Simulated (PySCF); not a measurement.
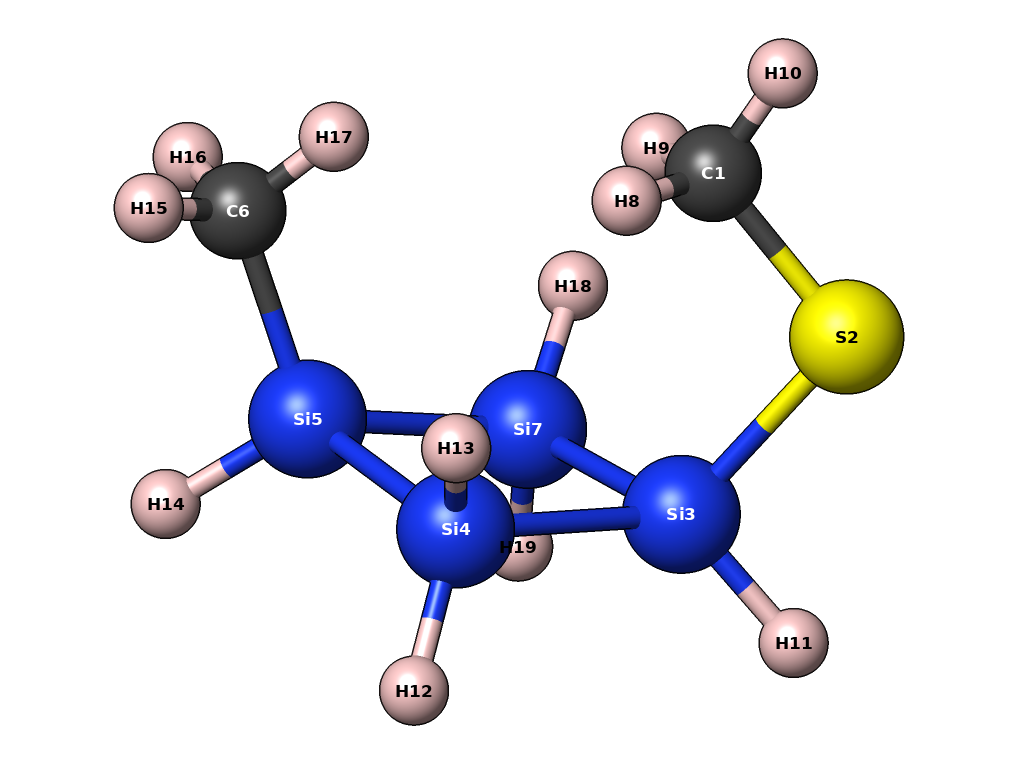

Every bond is drawn as one stick. Computed geometry: GFN2-xTB optimisation. No frequency run is at hand to confirm it as a minimum. Method: PBE0/pcSseg-1 (PySCF 2.14.0).

List the Mayer bond orders of C1–S2, S2–Si3, Si3–Si4, Si3–Si7, Si4–Si5, Si5–C6, Si5–Si7 (bonds between heavy atoms, one of each equivalent set). Atoms whose distances differ by more than 0.02 Å in this geometry are listed apart.

| bond | Mayer order | length (Å) |
| --- | --- | --- |
| C1–S2 | 1.00 | 1.814 |
| S2–Si3 | 0.94 | 2.175 |
| Si3–Si4 | 0.81 | 2.373 |
| Si3–Si7 | 0.81 | 2.372 |
| Si4–Si5 | 0.84 | 2.372 |
| Si5–C6 | 0.93 | 1.909 |
| Si5–Si7 | 0.84 | 2.371 |

The geometry is semi-empirical. Around Si such bond lengths and angles can be off by a tenth of an ångström or more and by several degrees, and values that hang on the shape move with them.

The PBE0/pcSseg-1 NMR shielding run behind this (19 atoms in its input) needed 82 s (wall time) on one thread of Arm Neoverse N1, with a peak memory of 1 GiB. The host was shared with other jobs, which can slow a run.
